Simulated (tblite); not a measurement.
# Geometry relaxation of C4H11Cl2O3Si (charge −1)

System: C4H11Cl2O3Si, charge −1.
Method: GFN2-xTB geometry optimisation, gas phase (tblite 0.8.0).

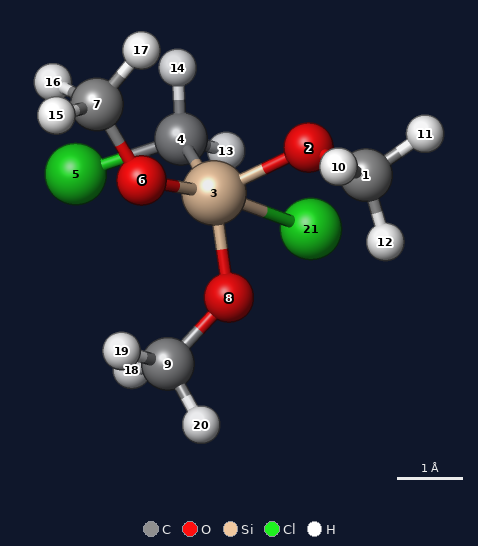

The input geometry (ball-and-stick view, seen at a tilt; atoms are numbered from 1 in the order of the input). Bond lengths as drawn: Cl–Si 2.21 Å, C–Cl 1.80 Å, C–H 1.08 to 1.13 Å, C–O 1.37 to 1.40 Å, C–Si 1.84 Å and O–Si 1.64 to 1.67 Å.

Summary:

- outcome: converged
- total energy: −1022.5370 eV
- hardware: 1 CPU thread, shared host
- wall time: 5.2 s
- peak memory: 0.35 GiB

Notes:

The bonding changed during the run.

Input:
```
{"job": {"kind": "relax", "xc": "GFN2-xTB", "basis": "xTB"}, "charge": -1, "multiplicity": 1}
C     -2.064100    -0.897200    -1.589300
O     -1.334700    -1.140200    -0.449900
Si     0.069700    -0.371200     0.029700
C      0.703800    -1.384500     1.425200
Cl     2.171800    -0.649100     2.163800
O     -0.220100     1.200900     0.480000
C     -0.822700     1.631300     1.667300
O      1.073100    -0.285500    -1.263000
C      2.138900     0.589100    -1.484000
H     -2.545000     0.111000    -1.548000
H     -2.893700    -1.640300    -1.650900
H     -1.468900    -0.974300    -2.492800
H      0.968300    -2.403200     1.116500
H     -0.027700    -1.509500     2.241500
H     -0.939700     2.736300     1.645400
H     -0.217500     1.370000     2.581400
H     -1.826500     1.189900     1.805300
H      3.024900     0.263000    -0.934300
H      1.867800     1.625100    -1.158800
H      2.372100     0.606300    -2.549000
Cl     0.593500    -2.344500    -0.821000
```

The first line tells a small driver script what to run in tblite; the rest is the geometry in Å.

Launch command:
```bash
OMP_NUM_THREADS=1 python <driver script> task.json out
```

The program's output:
```
step      E/eV     max force
  0   -1018.96986    8.062
  1   -1020.30677    5.063
  2   -1021.19188    2.053
  3   -1021.46872    1.181
  4   -1021.67297    0.553
  5   -1021.74434    0.527
  6   -1021.79002    0.344
  7   -1021.81863    0.428
  8   -1021.83705    0.343
  9   -1021.84823    0.242
 10   -1021.85607    0.211
 11   -1021.86452    0.185
 12   -1021.87404    0.209
 13   -1021.88418    0.183
 14   -1021.89446    0.232
 15   -1021.90462    0.221
 16   -1021.91335    0.205
 17   -1021.91977    0.176
 18   -1021.92453    0.138
 19   -1021.92835    0.136
 20   -1021.93130    0.131
 21   -1021.93417    0.138
 22   -1021.93828    0.164
 23   -1021.94436    0.222
 24   -1021.95240    0.297
 25   -1021.96205    0.285
 26   -1021.97253    0.245
 27   -1021.98223    0.205
 28   -1021.99304    0.239
 29   -1022.00791    0.325
 30   -1022.02353    0.325
 31   -1022.03869    0.233
 32   -1022.02684    0.866
 33   -1022.06342    0.369
 34   -1022.07537    0.266
 35   -1022.09799    0.221
 36   -1022.11047    0.304
 37   -1022.12270    0.290
 38   -1022.14427    0.297
 39   -1022.17151    0.320
 40   -1022.19224    0.317
 41   -1022.19081    0.688
 42   -1022.21478    0.181
 43   -1022.22310    0.166
 44   -1022.23553    0.175
 45   -1022.24045    0.162
 46   -1022.24779    0.154
 47   -1022.25356    0.169
 48   -1022.26110    0.178
 49   -1022.26878    0.163
 50   -1022.27688    0.206
 51   -1022.28448    0.220
 52   -1022.29105    0.196
 53   -1022.29592    0.138
 54   -1022.29976    0.131
 55   -1022.30349    0.136
 56   -1022.30832    0.113
 57   -1022.31133    0.100
 58   -1022.31469    0.095
 59   -1022.31706    0.103
 60   -1022.31938    0.110
 61   -1022.32195    0.103
 62   -1022.32534    0.119
 63   -1022.32916    0.129
 64   -1022.33285    0.134
 65   -1022.33661    0.137
 66   -1022.34065    0.123
 67   -1022.34431    0.182
 68   -1022.34842    0.116
 69   -1022.35213    0.117
 70   -1022.35415    0.096
 71   -1022.35566    0.076
 72   -1022.35705    0.076
 73   -1022.35835    0.083
 74   -1022.35982    0.077
 75   -1022.36126    0.088
 76   -1022.36258    0.095
 77   -1022.36399    0.100
 78   -1022.36585    0.108
 79   -1022.36808    0.104
 80   -1022.37004    0.094
 81   -1022.37146    0.116
 82   -1022.37264    0.080
 83   -1022.37399    0.064
 84   -1022.37536    0.067
 85   -1022.37667    0.072
 86   -1022.37760    0.067
 87   -1022.37837    0.068
 88   -1022.37913    0.062
 89   -1022.38000    0.073
 90   -1022.38101    0.092
 91   -1022.38210    0.067
 92   -1022.38315    0.072
 93   -1022.38411    0.072
 94   -1022.38516    0.088
 95   -1022.38642    0.113
 96   -1022.38780    0.089
 97   -1022.38906    0.068
 98   -1022.38998    0.076
 99   -1022.39088    0.074
100   -1022.39212    0.089
101   -1022.39441    0.111
102   -1022.39792    0.138
103   -1022.40308    0.180
104   -1022.40942    0.209
105   -1022.41523    0.276
106   -1022.40512    0.702
107   -1022.42570    0.147
108   -1022.43010    0.149
109   -1022.44081    0.367
110   -1022.44656    0.117
111   -1022.45048    0.113
112   -1022.45521    0.214
113   -1022.45896    0.184
114   -1022.46668    0.183
115   -1022.47114    0.126
116   -1022.47377    0.112
117   -1022.47592    0.144
118   -1022.47363    0.337
119   -1022.47921    0.093
120   -1022.48039    0.093
121   -1022.48294    0.089
122   -1022.48428    0.087
123   -1022.48601    0.096
124   -1022.48788    0.151
125   -1022.48964    0.100
126   -1022.49115    0.085
127   -1022.49232    0.089
128   -1022.49328    0.089
129   -1022.49418    0.075
130   -1022.49594    0.077
131   -1022.49773    0.101
132   -1022.50036    0.095
133   -1022.50322    0.108
134   -1022.50636    0.103
135   -1022.50942    0.090
136   -1022.51240    0.091
137   -1022.51530    0.092
138   -1022.51795    0.108
139   -1022.52023    0.119
140   -1022.52204    0.100
141   -1022.52277    0.170
142   -1022.52434    0.077
143   -1022.52527    0.076
144   -1022.52606    0.060
145   -1022.52672    0.043
146   -1022.52721    0.036
147   -1022.52781    0.038
148   -1022.52838    0.042
149   -1022.52891    0.041
150   -1022.52929    0.051
151   -1022.52957    0.028
152   -1022.52978    0.024
153   -1022.53004    0.030
154   -1022.53022    0.033
155   -1022.53045    0.035
156   -1022.53067    0.040
157   -1022.53092    0.043
158   -1022.53121    0.036
159   -1022.53159    0.033
160   -1022.53209    0.044
161   -1022.53276    0.062
162   -1022.53353    0.065
163   -1022.53421    0.051
164   -1022.53471    0.040
165   -1022.53499    0.040
166   -1022.53518    0.027
167   -1022.53530    0.016
168   -1022.53536    0.016
169   -1022.53541    0.014
170   -1022.53547    0.017
171   -1022.53555    0.017
172   -1022.53565    0.023
173   -1022.53578    0.029
174   -1022.53592    0.028
175   -1022.53606    0.022
176   -1022.53618    0.022
177   -1022.53627    0.021
178   -1022.53631    0.019
179   -1022.53635    0.014
180   -1022.53638    0.015
181   -1022.53642    0.013
182   -1022.53646    0.013
183   -1022.53653    0.018
184   -1022.53663    0.025
185   -1022.53675    0.026
186   -1022.53686    0.020
187   -1022.53693    0.013
188   -1022.53696    0.011
189   -1022.53699    0.011
190   -1022.53701    0.009
```

Trajectory as extended XYZ (Å, eV, eV/Å), 5 of the 191 frames kept, from step=0 to step=190:
```
21
Properties=species:S:1:pos:R:3:forces:R:3 step=0 energy=-1018.96986
C    -2.0641   -0.8972   -1.5893   -1.2320   0.3550   0.3360
O    -1.3347   -1.1402   -0.4499   -2.5220   2.1380   0.9570
Si    0.0697   -0.3712    0.0297   -0.6160  -0.6960  -2.1740
C     0.7038   -1.3845    1.4252    0.5260  -0.3110   3.6250
Cl    2.1718   -0.6491    2.1638   -0.1980  -0.0120   0.2480
O    -0.2201    1.2009    0.4800   -0.1870   0.4330   0.5500
C    -0.8227    1.6313    1.6673    0.1440   0.0030   0.4050
O     1.0731   -0.2855   -1.2630    1.4460   4.2050  -0.5450
C     2.1389    0.5891   -1.4840   -0.5300   1.2690   0.1320
H    -2.5450    0.1110   -1.5480    0.2380  -0.2690  -0.1890
H    -2.8937   -1.6403   -1.6509    0.4820   0.2620   0.0780
H    -1.4689   -0.9743   -2.4928    0.2830   0.0100  -0.1430
H     0.9683   -2.4032    1.1165    0.3160   0.6070   0.9250
H    -0.0277   -1.5095    2.2415    0.1740   0.2880   0.1080
H    -0.9397    2.7363    1.6454    0.1660  -0.5240  -0.1440
H    -0.2175    1.3700    2.5814   -0.3170   0.1200  -0.8190
H    -1.8265    1.1899    1.8053    0.2840   0.0260  -0.1350
H     3.0249    0.2630   -0.9343   -0.0340  -0.0250   0.0780
H     1.8678    1.6251   -1.1588    0.3360  -0.4730  -0.1760
H     2.3721    0.6063   -2.5490   -0.0330  -0.0460  -0.0840
Cl    0.5935   -2.3445   -0.8210    1.2720  -7.3610  -3.0320
21
Properties=species:S:1:pos:R:3:forces:R:3 step=48 energy=-1022.26110
C    -2.0131   -1.0953   -1.5270    0.0520   0.0170   0.0540
O    -1.5876   -0.1604   -0.5569    0.0600  -0.0020   0.0590
Si   -0.0781    0.0870   -0.0415    0.0420  -0.0060   0.0760
C     0.7048   -1.2599    1.0776    0.0190  -0.0800   0.0470
Cl    1.7228   -0.5137    2.3376    0.0500  -0.0850  -0.0150
O    -0.1275    1.4718    0.8304   -0.0530   0.0930  -0.0590
C    -0.8516    1.7893    1.9846    0.0250   0.0400  -0.0620
O     0.8321    0.3952   -1.3458   -0.1020   0.1270  -0.0050
C     2.2039    0.6264   -1.4690   -0.0270  -0.0490   0.0250
H    -2.4344   -0.5406   -2.3684    0.0160  -0.0600  -0.0010
H    -2.7748   -1.7300   -1.0739   -0.0550   0.0050  -0.0210
H    -1.1856   -1.7213   -1.8565   -0.0470  -0.0450   0.0130
H     1.3339   -1.9463    0.5170    0.0690   0.0060  -0.0700
H    -0.0083   -1.8818    1.6116   -0.1410   0.0530   0.0090
H    -0.9541    2.8789    2.0027   -0.0560  -0.0520   0.0510
H    -0.3066    1.4716    2.8837   -0.0610  -0.0500  -0.1600
H    -1.8449    1.3285    1.9746    0.1310   0.0350  -0.0010
H     2.7825   -0.1867   -1.0295   -0.0040  -0.0420   0.0630
H     2.4729    1.5658   -0.9794    0.0530   0.0010  -0.0040
H     2.4339    0.6775   -2.5350   -0.0160   0.0540   0.0030
Cl    0.3032   -3.5329   -1.2216    0.0430   0.0380  -0.0010
21
Properties=species:S:1:pos:R:3:forces:R:3 step=95 energy=-1022.38642
C    -1.9969   -1.1833   -1.3824    0.0310   0.1000   0.0430
O    -1.5919   -0.1260   -0.5325    0.0260   0.0010   0.0010
Si   -0.0797    0.2239   -0.0677   -0.0040  -0.0470  -0.0140
C     0.6171   -1.1802    1.0408    0.0120   0.0510  -0.0180
Cl    1.8835   -0.5961    2.1485    0.0050  -0.0120   0.0140
O    -0.1951    1.6225    0.7774   -0.0050  -0.0460  -0.0140
C    -0.9009    1.7907    1.9703   -0.0010  -0.0060   0.0020
O     0.8278    0.6220   -1.3467    0.0280   0.0030   0.0510
C     2.2235    0.5659   -1.4824   -0.0180  -0.0210   0.0150
H    -2.0933   -0.7949   -2.3963   -0.0130  -0.0200  -0.0390
H    -2.9687   -1.5332   -1.0273    0.0350  -0.0250  -0.0150
H    -1.2707   -1.9966   -1.3818   -0.0010  -0.0030  -0.0060
H     1.0577   -1.9757    0.4351   -0.0090   0.0010   0.0020
H    -0.1467   -1.6318    1.6767    0.0450   0.0400  -0.0410
H    -0.9611    2.8609    2.1714   -0.0190   0.0310   0.0170
H    -0.3828    1.2969    2.7958    0.0360  -0.0050   0.0170
H    -1.9055    1.3736    1.8890   -0.0520   0.0190  -0.0080
H     2.5932   -0.4349   -1.2541   -0.0460  -0.0110  -0.0100
H     2.7098    1.2911   -0.8221   -0.0360  -0.0450   0.0080
H     2.4617    0.8038   -2.5201   -0.0240   0.0050  -0.0100
Cl    0.7424   -3.2751   -1.4765    0.0090  -0.0090   0.0050
21
Properties=species:S:1:pos:R:3:forces:R:3 step=142 energy=-1022.52434
C    -1.7979   -1.0793   -1.4019   -0.0110  -0.0170  -0.0040
O    -1.4688   -0.0815   -0.4559   -0.0200  -0.0150  -0.0210
Si   -0.0021    0.3716    0.0844    0.0110  -0.0230  -0.0070
C     0.7381   -1.0324    1.1616    0.0110  -0.0260   0.0350
Cl    1.9649   -0.4376    2.3090   -0.0360  -0.0140  -0.0260
O    -0.2738    1.7319    0.9416    0.0380   0.0030  -0.0270
C    -1.1186    1.8190    2.0473    0.0070  -0.0080  -0.0400
O     1.0204    0.9315   -1.0302    0.0130   0.0580   0.0270
C     2.0502    0.2107   -1.6720    0.0090  -0.0310  -0.0700
H    -1.9910   -0.6061   -2.3685    0.0130  -0.0060   0.0510
H    -2.7044   -1.5792   -1.0527    0.0040   0.0130  -0.0220
H    -1.0000   -1.8143   -1.5210    0.0370   0.0380   0.0350
H     1.2274   -1.7815    0.5370   -0.0210   0.0020   0.0070
H    -0.0124   -1.5379    1.7703    0.0330  -0.0050  -0.0200
H    -1.2123    2.8736    2.3171    0.0120  -0.0370  -0.0050
H    -0.6998    1.2639    2.8913   -0.0110   0.0280   0.0160
H    -2.1047    1.4129    1.8142   -0.0280   0.0000   0.0020
H     1.7678   -0.8321   -1.8263    0.0170  -0.0010  -0.0220
H     2.9584    0.2445   -1.0673    0.0040   0.0170   0.0210
H     2.2434    0.6850   -2.6364   -0.0440   0.0160   0.0410
Cl    1.0386   -3.0395   -1.6264   -0.0380   0.0090   0.0280
21
Properties=species:S:1:pos:R:3:forces:R:3 step=190 energy=-1022.53701
C    -1.7398   -1.0536   -1.3580   -0.0020  -0.0020  -0.0030
O    -1.3978   -0.0433   -0.4314   -0.0060   0.0020   0.0040
Si    0.0714    0.3562    0.1453    0.0000   0.0020  -0.0050
C     0.7455   -1.0994    1.1997    0.0050   0.0030   0.0050
Cl    1.8608   -0.5604    2.4764    0.0010  -0.0040   0.0000
O    -0.1850    1.7084    1.0164   -0.0020   0.0000   0.0000
C    -1.1521    1.8317    2.0116    0.0010  -0.0020   0.0040
O     1.1418    0.9495   -0.9045   -0.0050   0.0060   0.0000
C     2.0133    0.2357   -1.7525   -0.0030   0.0000   0.0030
H    -1.8998   -0.5972   -2.3372    0.0030   0.0010   0.0020
H    -2.6674   -1.5191   -1.0184    0.0020  -0.0020  -0.0040
H    -0.9553   -1.8072   -1.4409   -0.0040   0.0000  -0.0040
H     1.2922   -1.8094    0.5786   -0.0030  -0.0020  -0.0020
H    -0.0440   -1.6482    1.7124   -0.0020  -0.0020  -0.0010
H    -1.2783    2.8943    2.2287    0.0060   0.0000  -0.0010
H    -0.8315    1.3157    2.9212   -0.0010   0.0000   0.0030
H    -2.1053    1.4113    1.6851   -0.0010   0.0030  -0.0020
H     1.7184   -0.8090   -1.8566   -0.0020  -0.0050  -0.0030
H     3.0242    0.2802   -1.3416    0.0070   0.0060  -0.0010
H     1.9992    0.7192   -2.7308    0.0010  -0.0030  -0.0060
Cl    1.0126   -3.0322   -1.5883    0.0050  -0.0030   0.0070
```

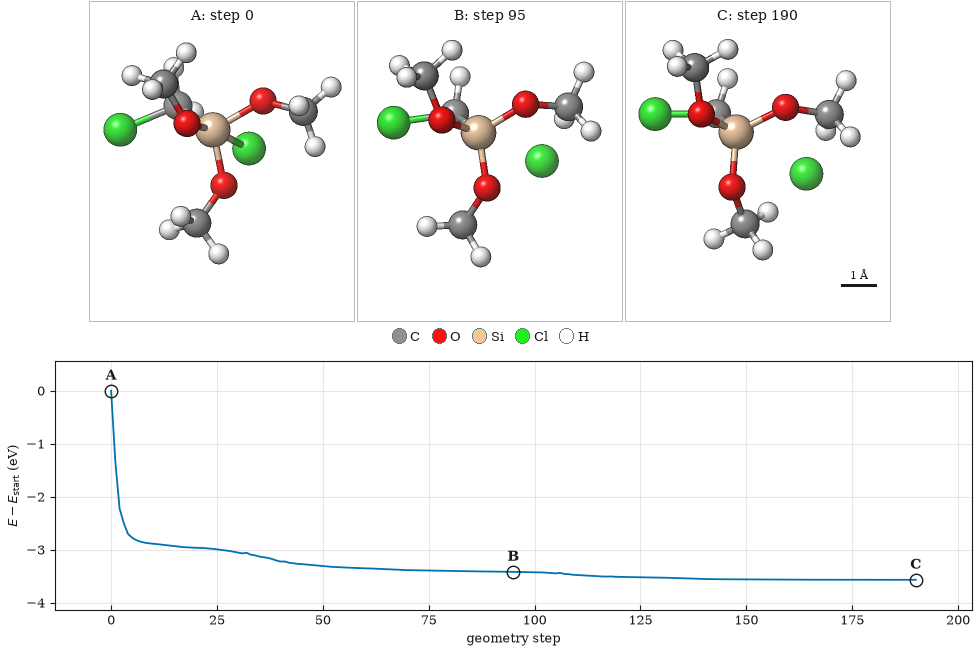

Frames of the relaxation (ball-and-stick view, seen at a tilt) above the curves, on which the letters mark them (steps are counted from 0).

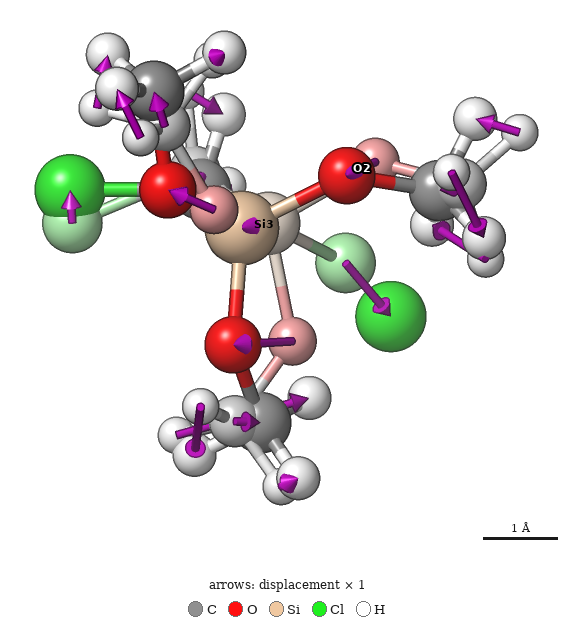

Start (faint) and end (solid) with the displacements as pink arrows, at true length (ball-and-stick view, seen at a tilt). The two geometries are laid on each other by the best rigid fit. Over 190 geometry steps the energy falls by 3.567 eV. The largest force component goes from 7.4 to 0.007 eV/Å. H18 moves most after the best rigid fit: 1.90 Å. Largest moves by element: H 1.90 Å, O 1.32 Å, Cl 1.14 Å, Si 0.73 Å, C 0.53 Å. Among the contacts that change: Si3–Cl21 2.212 → 3.921 Å, Si3–C4 1.837 → 1.920 Å, O2–Si3 1.671 → 1.628 Å, C1–O2 1.375 → 1.413 Å. Bonds break: Si3–Cl21 (2.21 → 3.92 Å). Among the angles that change: O2–Si3–O8 108.2° → 117.3°, O6–Si3–O8 105.7° → 98.5°, O2–Si3–O6 111.5° → 104.5°. (Atoms are counted from 1 in the order of the input.)

Hardware used: one thread of Intel Xeon 6975P-C. The machine was shared with other jobs.
